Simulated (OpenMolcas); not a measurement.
**Run report: AlH3Cl (charge −1), excited-state calculation (part 1 of 2)**

System: AlH3Cl, charge −1.
Method: CASSCF/ANO-R1, sfX2C (OpenMolcas 26.06).

The geometry comes from this level: GFN2-xTB.

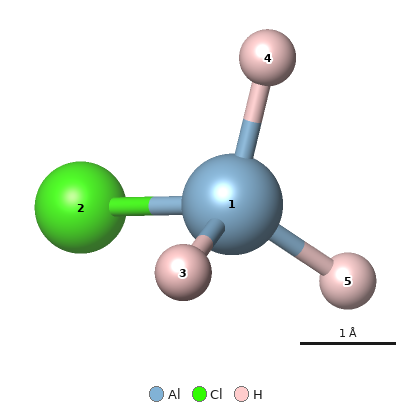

Fig. 1: The input geometry (ball-and-stick view, seen at a tilt; atoms are numbered from 1 in the order of the input). Sticks mark near contacts.

## The input
```
&GATEWAY
  COORD
  5
  bohr
  Al     0.20628250    -0.00083148    -0.15590241
  Cl    -2.95311281    -0.00398732     2.23790816
  H      0.42724818     2.79394118    -1.33072624
  H     -0.30271523    -2.09081188    -2.30225334
  H      2.62229735    -0.69832939     1.55095492
  BASIS
  ANO-R1
  GROUP
  NoSym

&SEWARD

&RASSCF
  FILEORB
  $CurrDir/step2.RasOrb
  SPIN
  1
  NACTEL
  4 0 0
  INACTIVE
  15
  RAS2
  5
  CIROOT
  3 3 1
  ORBLISTING
  Nothing
  ORBAPPEAR
  Compact

&RASSI
  NROFJOBIPHS
  1 all
```

Hardware: 1 thread of Intel Xeon @ 2.50GHz (Skylake/Cascade Lake), 64 GiB of memory available, shared host.

Launch command:
```bash
export MOLCAS_MEM=1860
pymolcas step13.input > step13.log
```

## The program's output
```
--- Start Module: gateway ---

                                              &GATEWAY

                       available to each process: 1.9 GB of memory, 1 thread

++    Symmetry information:
      ---------------------

                    Character Table for C1

                             E
                    a        1  x, y, xy, Rz, z, xz, Ry, yz, Rx, I
--

++    Basis set information:
      ----------------------

      Basis set label: AL.ANO-R...4S3P1D.

      Electronic valence basis set:
      ------------------
      Associated Effective Charge  13.000000 au
      Associated Actual Charge     13.000000 au
      Nuclear Model: Finite nucleus - Gaussian distribution
        Gaussian exponent, Xi/bohr**(-2):  4.43360E+08

      Shell  nPrim  nBasis  Cartesian Spherical Contaminant
         s      16       4        X
         p      11       3        X
         d       7       1                 X

      Basis set label: CL.ANO-R...4S3P1D.

      Electronic valence basis set:
      ------------------
      Associated Effective Charge  17.000000 au
      Associated Actual Charge     17.000000 au
      Nuclear Model: Finite nucleus - Gaussian distribution
        Gaussian exponent, Xi/bohr**(-2):  3.84638E+08

      Shell  nPrim  nBasis  Cartesian Spherical Contaminant
         s      17       4        X
         p      11       3        X
         d       7       1                 X

      Basis set label: H.ANO-R...2S1P.

      Electronic valence basis set:
      ------------------
      Associated Effective Charge   1.000000 au
      Associated Actual Charge      1.000000 au
      Nuclear Model: Finite nucleus - Gaussian distribution
        Gaussian exponent, Xi/bohr**(-2):  2.12482E+09

      Shell  nPrim  nBasis  Cartesian Spherical Contaminant
         s       7       2        X
         p       4       1        X
--

++    Molecular structure info:
      -------------------------

                    ************************************************
                    **** Cartesian Coordinates / bohr, angstrom ****
                    ************************************************

     Center  Label                x              y              z                     x              y              z
        1      AL1              0.206283      -0.000831      -0.155902              0.109160      -0.000440      -0.082500
        2      CL2             -2.953113      -0.003987       2.237908             -1.562720      -0.002110       1.184250
        3      H3               0.427248       2.793941      -1.330726              0.226090       1.478490      -0.704190
        4      H4              -0.302715      -2.090812      -2.302253             -0.160190      -1.106410      -1.218300
        5      H5               2.622297      -0.698329       1.550955              1.387660      -0.369540       0.820730

                    ***************************************
                    *    InterNuclear Distances / bohr    *
                    ***************************************

               1 AL1           2 CL2           3 H3            4 H4            5 H5
    1 AL1      0.000000
    2 CL2      3.963851        0.000000
    3 H3       3.039702        5.656005        0.000000
    4 H4       3.038736        5.656192        5.033639        0.000000
    5 H5       3.039242        5.660319        5.031727        5.034076        0.000000

                    *******************************************
                    *    InterNuclear Distances / angstrom    *
                    *******************************************

               1 AL1           2 CL2           3 H3            4 H4            5 H5
    1 AL1      0.000000
    2 CL2      2.097580        0.000000
    3 H3       1.608541        2.993029        0.000000
    4 H4       1.608030        2.993128        2.663687        0.000000
    5 H5       1.608298        2.995312        2.662675        2.663918        0.000000
--

            Nuclear Potential Energy             78.19668985 au

--- Stop Module: gateway /rc=_RC_ALL_IS_WELL_ ---

--- Start Module: seward ---

                                              &SEWARD

                       available to each process: 1.9 GB of memory, 1 thread

               SEWARD will generate:
                  Multipole Moment integrals up to order  2
                  Kinetic Energy integrals
                  Nuclear Attraction integrals (finite nuclei - Gaussian type)
                  One-Electron Hamiltonian integrals
                  Velocity integrals
                  Relativistic X2C integrals
                  Orbital angular momentum around ( -1.4611  -0.0024   1.1074 )
                  Velocity quadrupole around ( -1.4611  -0.0024   1.1074 )
                  Atomic mean-field integrals
                  Two-Electron Repulsion integrals

                   Integrals are discarded if absolute value <: 1.00E-14
                   Integral cutoff threshold is set to       <: 1.00E-16

            Nuclear Potential Energy             78.19668985 au

      Basis set specifications :
      Symmetry species         a
      Basis functions           51

--- Stop Module: seward /rc=_RC_ALL_IS_WELL_ ---
--- Module seward spent 4 seconds ---

--- Start Module: rasscf ---

                                              &RASSCF

                       available to each process: 1.9 GB of memory, 1 thread

      Header of the ONEINT file:
      --------------------------

      OrdInt status: non-squared

      Cartesian coordinates in angstrom:
      -----------------------------------------------------
      No.  Label        X            Y            Z
      -----------------------------------------------------
       1   AL1        0.10916000  -0.00044000  -0.08250000
       2   CL2       -1.56272000  -0.00211000   1.18425000
       3   H3         0.22609000   1.47849000  -0.70419000
       4   H4        -0.16019000  -1.10641000  -1.21830000
       5   H5         1.38766000  -0.36954000   0.82073000
      -----------------------------------------------------
      Nuclear repulsion energy =   78.19668985

++    Wave function specifications:
      -----------------------------

      Number of closed shell electrons          30
      Number of electrons in active shells       4
      Max number of holes in RAS1 space          0
      Max nr of electrons in RAS3 space          0
      Number of inactive orbitals               15
      Number of active orbitals                  5
      Number of secondary orbitals              31
      Spin quantum number                      0.0
      State symmetry                             1
--

++    Orbital specifications:
      -----------------------

      Symmetry species                           1
                                                 a
      Frozen orbitals                            0
      Inactive orbitals                         15
      Active orbitals                            5
      RAS1 orbitals                              0
      RAS2 orbitals                              5
      RAS3 orbitals                              0
      Secondary orbitals                        31
      Deleted orbitals                           0
      Number of basis functions                 51
--

++    CI expansion specifications:
      ----------------------------

      Number of CSFs                            50
      Number of spin combinations               55
      Number of determinants                   100
      Number of root(s) required                 3
      Root chosen for geometry opt.              3
      CI roots used                              1     2     3
      weights                                0.333 0.333 0.333
      highest root included in the CI            3
      max. size of the explicit Hamiltonian     50
--

++    Optimization specifications:
      ----------------------------

      RASSCF algorithm: Conventional
      Maximum number of macro iterations       200
      Maximum number of SX iterations          100
      Threshold for RASSCF energy            1.000E-08
      Threshold for max MO rotation          1.000E-01
      Threshold for max BLB element          1.000E-04
      Level shift parameter                  5.000E-01
      Make Quasi-Newton update
--

      The MO-coefficients are taken from the file:
      step2.RasOrb
      Title: RASSCF average (pseudo-natural) orbitals

      Total molecular charge   -1.00

      ************************************************************************************************************************
      *                                            Wave function control section                                             *
      ************************************************************************************************************************

                                         RASSCF iterations: Energy and convergence statistics
                                         ----------------------------------------------------

          iter iter root      energy       change     param      element    value   shift minimum  type update hh:mm:ss
 Nr of preliminary CI iterations:   1
        1   1    4    0  -704.92219254    0.00E+00   6.57E-05   12  21 1  8.17E-06   0.32   0.00    SX    NO    0:00:00
        2   1    3    0  -704.92219254   -8.56E-10   5.46E-05   19  23 1  4.24E-06   0.32   0.00    SX    NO    0:00:00
        3   1    3    0  -704.92219254   -4.57E-10   5.02E-05   19  23 1  3.05E-06   0.32   0.00    SX    NO    0:00:00
        4   1    3    0  -704.92219254   -3.06E-10   4.64E-05   19  23 1  2.19E-06   0.32   0.00    SX    NO    0:00:00
      Convergence after  4 iterations
        5   1    3    0  -704.92219254   -2.24E-10   4.64E-05   19  23 1  1.57E-06   0.32   0.00    SX    NO    0:00:00

      ************************************************************************************************************************
                                                      Wave function printout:
                       occupation of active orbitals, and spin coupling of open shells (u,d: Spin up or down)
      ************************************************************************************************************************

      Note: transformation to natural orbitals
      has been made, which may change the order of the CSFs.

      printout of CI-coefficients larger than  0.05 for root  1
      energy=    -705.088069
      conf/sym  11111     Coeff  Weight
             1  22000  -0.99233 0.98472
             2  2ud00   0.07125 0.00508
             7  u200d  -0.07128 0.00508

      printout of CI-coefficients larger than  0.05 for root  2
      energy=    -704.839289
      conf/sym  11111     Coeff  Weight
             3  2u0d0   0.99635 0.99272

      printout of CI-coefficients larger than  0.05 for root  3
      energy=    -704.839219
      conf/sym  11111     Coeff  Weight
             6  u20d0  -0.99635 0.99271

      Natural orbitals and occupation numbers for root  1
      sym 1:   1.994041   1.994045   0.005949   0.000012   0.005953

      Natural orbitals and occupation numbers for root  2
      sym 1:   1.995298   0.998014   0.001508   1.000589   0.004591

      Natural orbitals and occupation numbers for root  3
      sym 1:   0.998440   1.995301   0.004588   1.000163   0.001508

      ************************************************************************************************************************
      *                                                    Final results                                                     *
      ************************************************************************************************************************

++    Final optimization conditions:
      ------------------------------

      Average CI energy                            -704.92219254
      RASSCF energy for state  3                   -704.83921922
      Super-CI energy                                -0.00000000
      RASSCF energy change                           -0.00000000
      Max change in MO coefficients               4.851E-05
      Max non-diagonal density matrix element     4.640E-05
      Maximum BLB matrix element                  1.570E-06
      (orbital pair  19,  23 in symmetry   1)
      Norm of electronic gradient            6.883E-02
--

      Final state energy(ies):
      ------------------------

::    RASSCF root number  1 Total energy:   -705.08806927
::    RASSCF root number  2 Total energy:   -704.83928914
::    RASSCF root number  3 Total energy:   -704.83921922
      Von Neumann Entropy (Root   1) =  0.05863

      Mulliken population analysis for root number:  1
      -----------------------------------------------

++    Molecular charges:
      ------------------

      Mulliken charges per centre
      ---------------------------

                AL1     CL2     H3      H4      H5
      Total   12.3292 17.6281  1.3478  1.3475  1.3474

      N-E      0.6708 -0.6281 -0.3478 -0.3475 -0.3474

      Total electronic charge=   34.000000

      Total            charge=   -1.000000
--

      Expectation values of various properties for root number:  1
      -----------------------------------------------------------

++    Molecular properties:
      ---------------------
```

Run time: the OpenMolcas run behind this (5 atoms in its input) took 7.2 s on one thread of Intel Xeon Platinum 8259CL (Skylake/Cascade Lake). The machine was shared with other jobs, which can slow a run.
